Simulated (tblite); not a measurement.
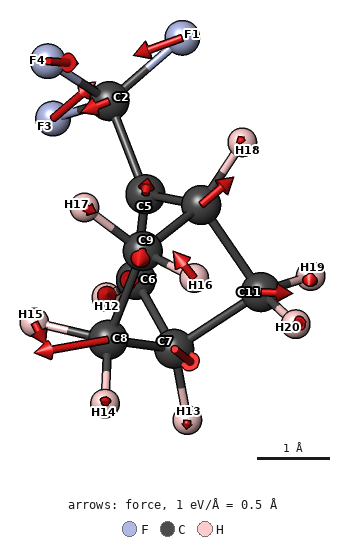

Starting geometry of C$_{8}$H$_{9}$F$_{3}$ with the computed forces as red arrows. A ball-and-stick model, seen from a free direction.

Computed with GFN2-xTB geometry optimisation, gas phase (tblite). 

What follows when this structure is relaxed?

Answer. It isn't relaxed: the largest force vector, on a C atom, is 2.26 eV/Å. The final displacements have little in common with the starting forces (cosine between the two patterns 0.25). Over 55 geometry steps the energy falls by 14.9 kcal/mol. The largest moves after the best rigid fit, 0.52 Å, are those of H atoms. By element the largest moves are H 0.52 Å, F 0.27 Å, C 0.15 Å. Near-neighbour distances that change, for instance: C–F 1.398 → 1.342 Å, C–C 1.500 → 1.547 Å, C–H 1.097 → 1.074 Å, C–H 1.111 → 1.089 Å. Among the angles between lasting bonds that change: F–C–F 113.5° → 106.5°, C–C–C 112.0° → 105.0°, C–C–H 105.6° → 112.5°. Groups turn about C–C by about 25°.

Timing: the GFN2-xTB geometry optimisation behind this (20 atoms in its input) needed 0.25 s (wall time) on 2 threads of AMD EPYC 9R45, with a peak memory of 0.18 GiB. The host was shared with other jobs.
